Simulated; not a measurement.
Run report: C$_{3}$H$_{7}$FOSSi, molecular dynamics (part 5 of 5)

Continued. System: C$_{3}$H$_{7}$FOSSi, SMILES FC([SiH3])C1OCS1. Method: RKS PBE-D4/STO-3G. It belongs to a series of runs on one base structure; here: dynamics from the start.

Geometry of the input (Å):
```
F  -0.8179  -1.6164  1.4575
C  -0.0873  -0.9971  0.4100
Si 1.8157  -1.3129  0.5340
C  -0.4002  0.5691  0.4175
O  -1.8338  0.8668  0.0530
C  -1.4958  1.6557  -1.1792
S  0.3337  1.5469  -0.9766
H  -0.4481  -1.3926  -0.5822
H  2.3604  -0.6079  1.6840
H  2.4705  -0.8377  -0.6756
H  2.0615  -2.7389  0.6834
H  -0.1659  0.9685  1.4430
H  -1.9126  2.6962  -1.1285
H  -1.8929  1.1714  -2.1114
```

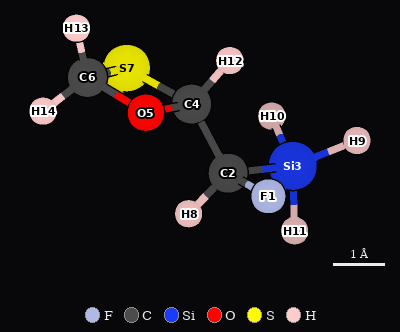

Fig. 1: The geometry at step 100 of the log (ball-and-stick view, seen at a tilt; atoms are numbered from 1 in the order of the input).

## Trajectory as extended XYZ, continued
```
14
Properties=species:S:1:pos:R:3:forces:R:3 step=98 time_fs=49.0 energy=-26365.07869 temperature=388.7
F    -0.7326   -1.6140    1.4006   -0.8519   0.0937   0.8187
C    -0.0373   -0.9957    0.3432    0.9508  -0.4985   0.0529
Si    1.8594   -1.4631    0.7439    0.1063   2.3315  -1.6853
C    -0.3381    0.5725    0.2734   -0.1568   1.0493   1.5793
O    -1.8020    0.8592    0.0321   -0.2201  -1.1620   1.2431
C    -1.6373    1.8634   -1.0268    1.2339   0.9876   0.6219
S     0.2435    1.5957   -1.1329   -0.8125   0.5849  -0.9381
H    -0.4466   -1.4878   -0.5980    0.6393   0.4634  -0.1146
H     2.1054   -1.3987    2.1606   -0.1670  -0.2363   0.4117
H     2.8458   -0.4861    0.1258   -0.9268  -0.8529   0.4303
H     2.0814   -2.7407    0.1555    0.2323  -0.8371  -0.0468
H     0.0038    1.1131    1.2579   -0.4496  -1.1558  -0.8698
H    -2.0147    2.9055   -0.6545    0.6674  -1.0779  -0.7790
H    -2.2132    1.5270   -1.9090   -0.2454   0.3101  -0.7242
14
Properties=species:S:1:pos:R:3:forces:R:3 step=100 time_fs=50.0 energy=-26365.10750 temperature=408.6
F    -0.7336   -1.6084    1.3960   -0.9857  -0.0254   0.8884
C    -0.0356   -1.0018    0.3411    1.0752  -0.2182   0.0685
Si    1.8594   -1.4649    0.7462    0.0538   1.5209  -1.4267
C    -0.3319    0.5781    0.2756   -0.3865   0.9733   1.4706
O    -1.8069    0.8555    0.0332   -0.0246  -1.0735   1.1924
C    -1.6417    1.8649   -1.0207    1.2410   0.9264   0.1287
S     0.2432    1.5941   -1.1346   -0.9065   0.6074  -1.0306
H    -0.4289   -1.4976   -0.6085    0.5868   0.5553  -0.0082
H     2.1414   -1.3964    2.1635   -0.3083  -0.3163   0.2672
H     2.8275   -0.4934    0.1679   -0.5567  -0.4535   0.0601
H     2.1058   -2.7505    0.1348    0.1243  -0.3431   0.1847
H     0.0067    1.1452    1.2491   -0.4563  -1.3712  -0.8406
H    -1.9987    2.9170   -0.6681    0.5924  -1.0598  -0.5688
H    -2.2260    1.5512   -1.9178   -0.0489   0.2777  -0.3857
```

## Results in brief

```json
{"quantity": "outcome", "value": "finished"}
{"quantity": "mean temperature over the second half", "value": "371 K"}
{"quantity": "trajectory", "value": "100 steps, 50 fs"}
{"quantity": "ensemble", "value": "nvt_nose_hoover"}
{"quantity": "temperature in the input", "value": "700.0 K"}
{"quantity": "time step", "value": "0.5 fs"}
{"quantity": "potential energy (last step)", "value": "−26365.1075 eV"}
{"quantity": "mean-field energy (last step)", "value": "−26364.7520 eV"}
{"quantity": "largest force (length of the vector) (last step)", "value": "2.086 eV/Å"}
{"quantity": "wall time", "value": "5 min"}
{"quantity": "peak memory", "value": "0.078 GiB"}
```

So short a trajectory is not equilibrated. The mean temperature stays far from the 700 K of the thermostat over the second half: the run isn't equilibrated.

Hardware: one thread of Arm Neoverse V1. The host was shared with other jobs. The program was a development build.
